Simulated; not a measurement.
# N2 on Zr(0001), fcc start, 2x2 cell: work function, bands and core levels, part 2 of 4

Aim: how the adsorbate changes the work function, the valence spectrum and the core levels in N2 on Zr(0001), fcc start, 2x2 cell.

DFT, PBE, plane-wave PAW, default files, scalar-relativistic.

So far, work function, upper face (eV): step 2 (the clean face) 4.16.

## Step 3: Relaxing the atoms

System of this step: Zr8N. The cell holds 18 atoms: 2 N and 16 Zr. Its edges and angles: a = 6.460 Å, b = 6.460 Å, c = 25.025 Å, α = 90.0°, β = 90.0°, γ = 60.0°. It derives from Zr. How the cell was made: adsorbate; added: N2; site: fcc; coverage 0.25 monolayer; cell: 2x2; on one face. Regions: ad, 2 atoms (2 N); L1, 4 atoms (4 Zr); L2, 4 atoms (4 Zr); L3, 4 atoms (4 Zr); rest, 4 atoms (4 Zr). Vacuum lies along c.

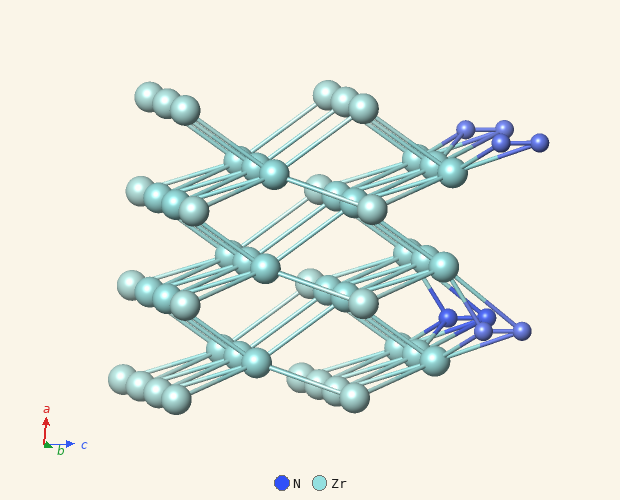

The cell of this step (nitrogen blue, zirconium light teal). Some periodic images of atoms are drawn too.

Levels and vacuum steps follow bond lengths, so the atoms are relaxed first. 8 atoms are held to stand for the bulk. A dipole correction cancels the field between unlike faces.

input.yaml reads:

```yaml
crystal:
  lattice:
    - [6.46, 0.0, 0.0]
    - [3.23, 5.5945241084, 0.0]
    - [0.0, 0.0, 25.025]
  atoms:
    - { symbol: "N", position: [0.166905295, 0.166666667, 0.7002997] }
    - { symbol: "N", position: [0.167857162, 0.166666667, 0.655544456] }
    - { symbol: Zr, position: [0.0, 0.0, 0.60959041] }
    - { symbol: Zr, position: [0.5, 0.0, 0.60959041] }
    - { symbol: Zr, position: [0.0, 0.5, 0.60959041] }
    - { symbol: Zr, position: [0.5, 0.5, 0.60959041] }
    - { symbol: Zr, position: [0.833333333, 0.333333333, 0.506293706] }
    - { symbol: Zr, position: [0.333333333, 0.333333333, 0.506293706] }
    - { symbol: Zr, position: [0.833333333, 0.833333333, 0.506293706] }
    - { symbol: Zr, position: [0.333333333, 0.833333333, 0.506293706] }
    - { symbol: Zr, position: [0.0, 0.0, 0.402997003] }
    - { symbol: Zr, position: [0.5, 0.0, 0.402997003] }
    - { symbol: Zr, position: [0.0, 0.5, 0.402997003] }
    - { symbol: Zr, position: [0.5, 0.5, 0.402997003] }
    - { symbol: Zr, position: [0.833333333, 0.333333333, 0.2997003] }
    - { symbol: Zr, position: [0.333333333, 0.333333333, 0.2997003] }
    - { symbol: Zr, position: [0.833333333, 0.833333333, 0.2997003] }
    - { symbol: Zr, position: [0.333333333, 0.833333333, 0.2997003] }
kpoints:
  mp_grid: { grid: [6, 6, 1] }
scf:
  occupations: { method: fermi_dirac, width: 0.05 }
  n_extra_bands: 14
hamiltonian:
  xc: pbe
  pseudopotentials: { kind: paw }
output:
  forces: true
  write_potential: true
  volumetric_format: []
efield:
  axis: 3
  dipole_correction: true
relax:
  f_tol: 0.03
  max_steps: 45
  constraints: [{ sites: [10, 11, 12, 13, 14, 15, 16, 17] }]
```

Run with:

```
$ dft run input.yaml --threads 8 --pin off --max-ram 20480MiB --backend cpu --events-out ev --progress --plain --runs-dir out
```

Numbers of over 12 decimals in the logs are rounded to 6 here.

What it wrote:

```text
[...]
Crystal: 18 atoms, lattice volume = 904.419 Å³
Basis set: ecut = 420 eV, 17663 PW (Γ), exchange–correlation on 90×90×360 points (8 copies of the dense FFT grid, shifted against one another)
Bands: 115, of which v1, the nominal top of the filled ones, is band 101 counted from 1 (100 counted from 0)
Symmetry: 1 space group operations
[...]
k-points: 20 of 36 (time reversal used)
[...]
SCF iter   1: F=—  HF=-67701.715174 eV  |F-HF|=—  |Δ(HF+E_count)|=         —  Δρ=5.88e-3  dr2=3.39e0  ethr=1.77e-3  p=-0.013 e·Å  D=-2.60e-3 V/Å  ΔV_dip=0.07 eV  dr2_dipole=1.15e0  V_vac-E_F(+/−)=4.26/4.21 eV  ⟨swp⟩=8.4  Hψ=10945  notcnv=0
[...]
SCF iter   6: F=-67701.669122 eV  HF=-67701.669126 eV  |F-HF|=4.34e-6  |Δ(HF+E_count)|=   1.64e-5  Δρ=2.62e-5  dr2=1.67e-5  ethr=1.11e-8  p=-0.098 e·Å  D=-1.96e-2 V/Å  ΔV_dip=0.49 eV  dr2_dipole=1.17e-8  V_vac-E_F(+/−)=4.68/4.19 eV  ⟨swp⟩=12.3  Hψ=23503  notcnv=0
[...]
SCF 1 converged in 6 iterations: F = -67701.669122 eV  dr2 = 1.67e-5
[...]
relax step   1: F+E_penalty+E_count = -67701.66912210 eV  Δ(F+E_penalty+E_count) = +0.000e0 eV  max|allowed force component| = 8.198e0 eV/Å  Δτ_max = 0.0000 Å  (6 SCF iters, dr2 threshold 2.25e-5 eV, accepted)
[...]
SCF iter   1: F=—  HF=-67702.686401 eV  |F-HF|=—  |Δ(HF+E_count)|=         —  Δρ=1.23e-2  dr2=8.88e0  ethr=3.10e-3  p=-0.098 e·Å  D=-1.96e-2 V/Å  ΔV_dip=0.49 eV  dr2_dipole=9.59e-1  V_vac-E_F(+/−)=4.69/4.20 eV  ⟨swp⟩=5.5  Hψ=5640  notcnv=0
[...]
SCF iter   6: F=-67702.089727 eV  HF=-67702.089737 eV  |F-HF|=9.94e-6  |Δ(HF+E_count)|=   8.55e-5  Δρ=8.25e-5  dr2=8.48e-5  ethr=4.95e-8  p=-0.106 e·Å  D=-2.13e-2 V/Å  ΔV_dip=0.53 eV  dr2_dipole=5.10e-7  V_vac-E_F(+/−)=4.72/4.19 eV  ⟨swp⟩=13.1  Hψ=25260  notcnv=0
[...]
SCF 2 converged in 6 iterations: F = -67702.089727 eV  dr2 = 8.48e-5
[...]
relax step   2: F+E_penalty+E_count = -67702.08972697 eV  Δ(F+E_penalty+E_count) = -4.206e-1 eV  max|allowed force component| = 8.397e-1 eV/Å  Δτ_max = 0.1944 Å  (6 SCF iters, dr2 threshold 1.00e-4 eV, accepted)
[...]
SCF iter   8: F=-67702.309662 eV  HF=-67702.309665 eV  |F-HF|=2.56e-6  |Δ(HF+E_count)|=   1.15e-6  Δρ=1.34e-5  dr2=5.31e-6  ethr=2.18e-8  p=-0.122 e·Å  D=-2.45e-2 V/Å  ΔV_dip=0.61 eV  dr2_dipole=6.80e-7  V_vac-E_F(+/−)=4.79/4.18 eV  ⟨swp⟩=13.4  Hψ=25020  notcnv=0
[...]
SCF 3 converged in 8 iterations: F = -67702.309662 eV  dr2 = 5.31e-6
relax step   3: F+E_penalty+E_count = -67702.30966249 eV  Δ(F+E_penalty+E_count) = -2.199e-1 eV  max|allowed force component| = 4.821e-1 eV/Å  Δτ_max = 0.1808 Å  (8 SCF iters, dr2 threshold 4.41e-5 eV, accepted)
[... from here on, the SCF cycles and remarks between the steps are left out ...]
relax step   4: F+E_penalty+E_count = -67702.35865642 eV  Δ(F+E_penalty+E_count) = -4.899e-2 eV  max|allowed force component| = 1.649e0 eV/Å  Δτ_max = 0.2000 Å  (8 SCF iters, dr2 threshold 1.45e-5 eV, accepted)
relax step   5: F+E_penalty+E_count = -67702.39385882 eV  Δ(F+E_penalty+E_count) = -3.520e-2 eV  max|allowed force component| = 3.159e0 eV/Å  Δτ_max = 0.1928 Å  (6 SCF iters, dr2 threshold 1.00e-4 eV, accepted)
relax step   6: F+E_penalty+E_count = -67702.64680241 eV  Δ(F+E_penalty+E_count) = -2.529e-1 eV  max|allowed force component| = 2.916e0 eV/Å  Δτ_max = 0.1947 Å  (6 SCF iters, dr2 threshold 1.00e-4 eV, accepted)
relax step   7: F+E_penalty+E_count = -67703.05839065 eV  Δ(F+E_penalty+E_count) = -4.116e-1 eV  max|allowed force component| = 2.288e0 eV/Å  Δτ_max = 0.1947 Å  (6 SCF iters, dr2 threshold 1.00e-4 eV, accepted)
relax step   8: F+E_penalty+E_count = -67703.55700484 eV  Δ(F+E_penalty+E_count) = -4.986e-1 eV  max|allowed force component| = 1.868e0 eV/Å  Δτ_max = 0.1950 Å  (6 SCF iters, dr2 threshold 1.00e-4 eV, accepted)
relax step   9: F+E_penalty+E_count = -67703.97480327 eV  Δ(F+E_penalty+E_count) = -4.178e-1 eV  max|allowed force component| = 1.103e0 eV/Å  Δτ_max = 0.1951 Å  (6 SCF iters, dr2 threshold 1.00e-4 eV, accepted)
relax step  10: F+E_penalty+E_count = -67704.24485085 eV  Δ(F+E_penalty+E_count) = -2.700e-1 eV  max|allowed force component| = 6.310e-1 eV/Å  Δτ_max = 0.1948 Å  (5 SCF iters, dr2 threshold 1.00e-4 eV, accepted)
relax step  11: F+E_penalty+E_count = -67704.39534557 eV  Δ(F+E_penalty+E_count) = -1.505e-1 eV  max|allowed force component| = 6.657e-1 eV/Å  Δτ_max = 0.1950 Å  (5 SCF iters, dr2 threshold 1.00e-4 eV, accepted)
relax step  12: F+E_penalty+E_count = -67704.53398836 eV  Δ(F+E_penalty+E_count) = -1.386e-1 eV  max|allowed force component| = 5.621e-1 eV/Å  Δτ_max = 0.1950 Å  (5 SCF iters, dr2 threshold 1.00e-4 eV, accepted)
relax step  13: F+E_penalty+E_count = -67704.73806452 eV  Δ(F+E_penalty+E_count) = -2.041e-1 eV  max|allowed force component| = 4.333e-1 eV/Å  Δτ_max = 0.1953 Å  (5 SCF iters, dr2 threshold 1.00e-4 eV, accepted)
relax step  14: F+E_penalty+E_count = -67704.97031284 eV  Δ(F+E_penalty+E_count) = -2.322e-1 eV  max|allowed force component| = 5.693e-1 eV/Å  Δτ_max = 0.1956 Å  (6 SCF iters, dr2 threshold 1.00e-4 eV, accepted)
relax step  15: F+E_penalty+E_count = -67704.96059431 eV  Δ(F+E_penalty+E_count) = +9.719e-3 eV  max|allowed force component| = 1.576e0 eV/Å  Δτ_max = 0.1951 Å  (6 SCF iters, dr2 threshold 1.00e-4 eV, rejected (line search))
relax step  16: F+E_penalty+E_count = -67705.07687201 eV  Δ(F+E_penalty+E_count) = -1.066e-1 eV  max|allowed force component| = 2.741e-1 eV/Å  Δτ_max = 0.0951 Å  (9 SCF iters, accepted)
relax step  17: F+E_penalty+E_count = -67705.12040236 eV  Δ(F+E_penalty+E_count) = -4.353e-2 eV  max|allowed force component| = 1.469e-1 eV/Å  Δτ_max = 0.1000 Å  (6 SCF iters, dr2 threshold 1.74e-5 eV, accepted)
relax step  18: F+E_penalty+E_count = -67705.13074574 eV  Δ(F+E_penalty+E_count) = -1.034e-2 eV  max|allowed force component| = 1.067e-1 eV/Å  Δτ_max = 0.1087 Å  (7 SCF iters, dr2 threshold 5.01e-6 eV, accepted)
relax step  19: F+E_penalty+E_count = -67705.12093482 eV  Δ(F+E_penalty+E_count) = +9.811e-3 eV  max|allowed force component| = 1.680e-1 eV/Å  Δτ_max = 0.0868 Å  (7 SCF iters, dr2 threshold 3.27e-6 eV, rejected (line search))
relax step  20: F+E_penalty+E_count = -67705.13415570 eV  Δ(F+E_penalty+E_count) = -3.410e-3 eV  max|allowed force component| = 3.121e-2 eV/Å  Δτ_max = 0.0234 Å  (8 SCF iters, accepted)
SCF iter   1: F=—  HF=-67705.135437 eV  |F-HF|=—  |Δ(HF+E_count)|=         —  Δρ=6.97e-4  dr2=3.06e-3  ethr=7.47e-5  p=0.012 e·Å  D=2.34e-3 V/Å  ΔV_dip=-0.06 eV  dr2_dipole=4.40e-6  V_vac-E_F(+/−)=4.16/4.22 eV  ⟨swp⟩=2.0  Hψ=3880  notcnv=0
[...]
SCF iter   6: F=-67705.134334 eV  HF=-67705.134334 eV  |F-HF|=4.95e-8  |Δ(HF+E_count)|=   2.80e-7  Δρ=1.60e-6  dr2=4.59e-8  ethr=4.95e-11  p=0.011 e·Å  D=2.21e-3 V/Å  ΔV_dip=-0.06 eV  dr2_dipole=2.13e-9  V_vac-E_F(+/−)=4.17/4.22 eV  ⟨swp⟩=11.0  Hψ=18222  notcnv=0
SCF 21 converged in 6 iterations: F = -67705.134334 eV  dr2 = 4.59e-8
relax step  21: F+E_penalty+E_count = -67705.13433446 eV  Δ(F+E_penalty+E_count) = -1.788e-4 eV  max|allowed force component| = 1.898e-2 eV/Å  Δτ_max = 0.0140 Å  (6 SCF iters, accepted)
NSCF: frozen V_eff on 20 k-points
[...]
WARN: The input density's exchange-correlation potential varies sharply where the density is thin. Do not read a vacuum level from v_tot or v_xc, or from such a field of the output density. On a cell that repeats whose density bears no net charge and no dipole along the vacuum's axis use v_es (v_loc + v_h of the components); under efield.dipole_correction with no amplitude use v_es + v_field, which holds any external [...]
SCF converged after 6 iterations
Free energy (F): -67705.134334 eV
[...]
Internal energy: -67704.934376 eV  (E = F + TS)
E sigma→0 (E₀):  -67705.034355 eV
Entropy (-TS):   -0.199959 eV (-11.109 meV/atom)
Fermi energy:    3.597684 eV
Dipole field:    D = 0.002240 V/Å  (p = 0.011197 e·Å, saw-weighted, corrected)
Work function:   Φ+ = 4.1661 eV   Φ− = 4.2220 eV
[...]
--- Forces (eV/Å), atoms counted from 1 ---
  atom   1  N     -0.00336965     0.00227163    -0.01898325
  atom   2  N     -0.00425305     0.00208846    -0.00760830
  atom   3  Zr     0.00615144     0.00613812     0.01712212
  atom   4  Zr    -0.00647312     0.00506502     0.00133799
  atom   5  Zr    -0.00613968    -0.00852510     0.01511828
  atom   6  Zr     0.01504956    -0.00848144     0.00550761
  atom   7  Zr     0.00092314     0.00087406    -0.00498968
  atom   8  Zr     0.00219972     0.00244380     0.00003854
  atom   9  Zr    -0.00557667     0.00249970    -0.00498166
  atom  10  Zr    -0.00026501    -0.00229713    -0.00000851
  atom  11  Zr     0.02654689    -0.05503240    -0.72173385
  atom  12  Zr    -0.11321707     0.06531746    -0.38100597
  atom  13  Zr     0.06140477     0.00452673    -0.72071246
  atom  14  Zr    -0.00156105     0.00048942    -0.36034066
  atom  15  Zr    -0.00172027     0.00098619     0.54442118
  atom  16  Zr     0.00742148    -0.00627320     0.55590369
  atom  17  Zr     0.01395890    -0.00837967     0.52493158
  atom  18  Zr     0.00899886    -0.00378345     0.55588963
  max |Σ_I F_I| component: 9.37e-5 eV/Å
--- Band table (eV; the first three rows and the last of 20) ---
  k-point 0: bands = [... 97 lower, 3.7370, 3.8820, 3.9977, 4.0547, 4.1204, 4.2658, 4.3466, 4.4510, ... 10 higher]
  k-point 1: bands = [... 97 lower, 3.7153, 3.8138, 3.8853, 3.9091, 3.9747, 4.0629, 4.1522, 4.2077, ... 10 higher]
  k-point 2: bands = [... 97 lower, 3.3840, 3.5258, 3.5631, 3.5935, 3.6933, 3.7461, 3.7828, 3.8312, ... 10 higher]
  k-point 19: bands = [... 97 lower, 3.1698, 3.1907, 3.2719, 3.3636, 3.4513, 3.4911, 3.5202, 3.6440, ... 10 higher]
--- Relaxed structure (21 steps of the walk, 19 accepted, 0 SCFs on fresh bases) ---
  F+E_penalty+E_count = -67705.13433446 eV   max|allowed force component| = 1.898e-2 eV/Å
  atoms:
    - { symbol: N, position: [-0.127876, 0.313876, 0.657535] }
    - { symbol: N, position: [0.115920, 0.191947, 0.655377] }
    - { symbol: Zr, position: [-0.00992097, -0.00424737, 0.605426] }
    - { symbol: Zr, position: [0.453836, 0.022945, 0.617157] }
    - { symbol: Zr, position: [-0.00976766, 0.514007, 0.605454] }
    - { symbol: Zr, position: [0.536383, 0.481755, 0.618487] }
    - { symbol: Zr, position: [0.843401, 0.328170, 0.506135] }
    - { symbol: Zr, position: [0.346250, 0.334522, 0.511417] }
    - { symbol: Zr, position: [0.825728, 0.836991, 0.505445] }
    - { symbol: Zr, position: [0.346216, 0.818895, 0.511412] }
    - { symbol: Zr, position: [0.0, 0.0, 0.402997003] }
    - { symbol: Zr, position: [0.500000, 0.0, 0.402997003] }
    - { symbol: Zr, position: [-2.7755575615628914e-17, 0.5, 0.402997003] }
    - { symbol: Zr, position: [0.500000, 0.5, 0.402997003] }
    - { symbol: Zr, position: [0.833333, 0.333333333, 0.2997003] }
    - { symbol: Zr, position: [0.333333, 0.333333333, 0.2997003] }
    - { symbol: Zr, position: [0.833333, 0.833333333, 0.2997003] }
    - { symbol: Zr, position: [0.333333, 0.833333333, 0.2997003] }
```

It took 12 min on 8 threads of Arm Neoverse V1, shared host; peak memory 4.3 GiB; 1.5 h of CPU time.

Relaxation path:

| step | energy less that of the first step (eV) | largest force component (eV/Å) |
| --- | --- | --- |
| 1 | 0.0000 | 8.1978 |
| 2 | -0.4206 | 0.8397 |
| 3 | -0.6405 | 0.4821 |
| 4 | -0.6895 | 1.6490 |
| 5 | -0.7247 | 3.1592 |
| 6 | -0.9777 | 2.9158 |
| 7 | -1.3893 | 2.2880 |
| 8 | -1.8879 | 1.8679 |
| 9 | -2.3057 | 1.1028 |
| 10 | -2.5757 | 0.6310 |
| 11 | -2.7262 | 0.6657 |
| 12 | -2.8649 | 0.5621 |
| 13 | -3.0689 | 0.4333 |
| 14 | -3.3012 | 0.5693 |
| 15 | -3.2915 | 1.5765 |
| 16 | -3.4077 | 0.2741 |
| 17 | -3.4513 | 0.1469 |
| 18 | -3.4616 | 0.1067 |
| 19 | -3.4518 | 0.1680 |
| 20 | -3.4650 | 0.0312 |
| 21 | -3.4652 | 0.0190 |

Relaxation steps 15, 19 were tried and not accepted.

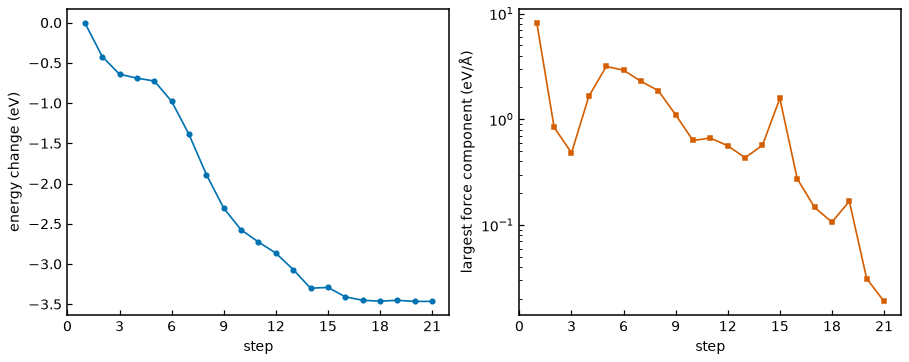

Energy and largest force along the relaxation.

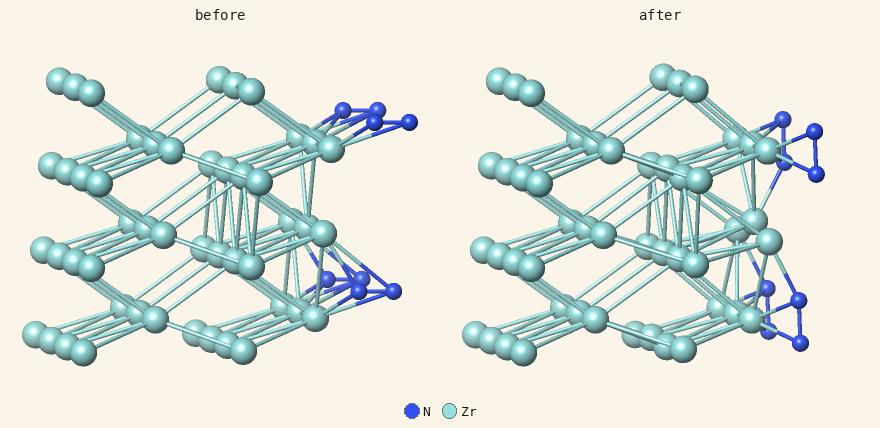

Before and after, at one scale.

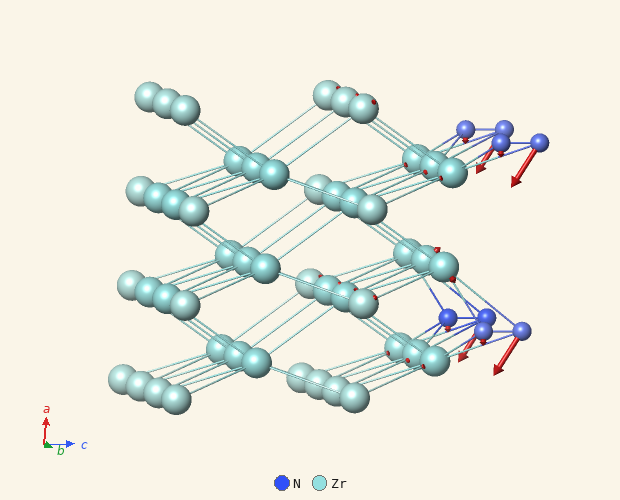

Displacements in the relaxation, scaled; the longest in the cell stands for 1.97 Å. Some periodic images of atoms are drawn too.

The atoms that moved most (Å):

```csv
atom,dx,dy,dz,length
N1,-1.429,0.824,-1.070,1.966
Zr4,-0.224,0.128,0.189,0.320
Zr6,0.176,-0.102,0.223,0.302
N2,-0.254,0.141,-0.004,0.291
Zr10,0.037,-0.081,0.128,0.156
Zr8,0.087,0.007,0.128,0.155
Zr3,-0.078,-0.024,-0.104,0.132
Zr5,-0.018,0.078,-0.104,0.131
```

Numbers from this step:

```yaml
free_energy: -67705.1343 eV
energy_at_zero_smearing: -67705.0344 eV
smearing_term_ts: 0.2000 eV
fermi_energy: 3.598 eV
symmetry_operations: 1
work_function_upper_face: 4.167 eV
work_function_lower_face: 4.222 eV
```

The relaxation ends 193 meV an atom lower, with a largest force component of 0.019 eV/Å on the free atoms. For the work function, upper face, step 2 gave 4.16 eV; this run, with 18 atoms, gives 4.17 eV.

(Part 2 of 4 ends here.)

[Logs are printed without paths, hosts, clocks, repeated set-up lines and the standing remarks that a program may print on its own settings, such as how far it seeks lower states.]

[Hosts, paths, dates, database ids (printed as entryN), source tags and the programs' standing remarks are cut or masked in the printed files.]

[Maps of the electrostatic potential energy from the program leave out the sawtooth potential of an applied field or a dipole correction, so their vacuum need not be flat; work functions include it.]
